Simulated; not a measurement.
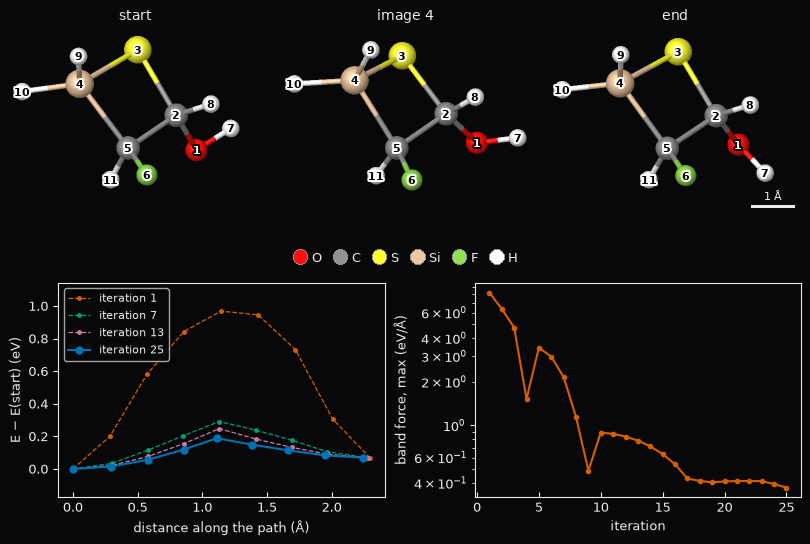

A search for the minimum-energy path of C2H5FOSSi by the nudged elastic band. Images are numbered from 0 (start) to 8 (end). The plot follows the band through its iterations. The picture is a ball-and-stick view, seen at a tilt.

Computed with an electronic-structure code, RKS PBE0/STO-3G. Run with 7 movable images; climbing image; force threshold 0.03 eV/Å; iteration limit 25; optimiser FIRE; largest step 0.5 Å; starting path through a guess of the saddle point.

> Did the band converge, and can the barrier be trusted?

The result isn't final. The band hadn't converged when the run stopped after 25 iterations. The largest component of the band force went from 8.3 to 0.37 eV/Å. The barrier read from it is provisional: over the last two iterations the highest image moved from 0.206 eV to 0.188 eV. The step length is far from the usual. The first iteration put the highest image at 0.968 eV. The highest point, image 4, lies 0.188 eV above the start and 0.119 eV above the end; the end is at +0.069 eV relative to the start.

Limits of the set-up: STO-3G is a minimal basis, so the numbers are rough.

Cost: the PBE0/STO-3G path search behind this (11 atoms in its input) lasted 11 min of wall time on one thread of AMD EPYC 7R43 (Zen 3), with a peak memory of 0.13 GiB. Command: `dft run input.yaml --threads 1 --pin off --max-ram 2048MiB --backend cpu --events-out ev --progress --plain --runs-dir out`. The host was shared with other jobs. The program was a development build.
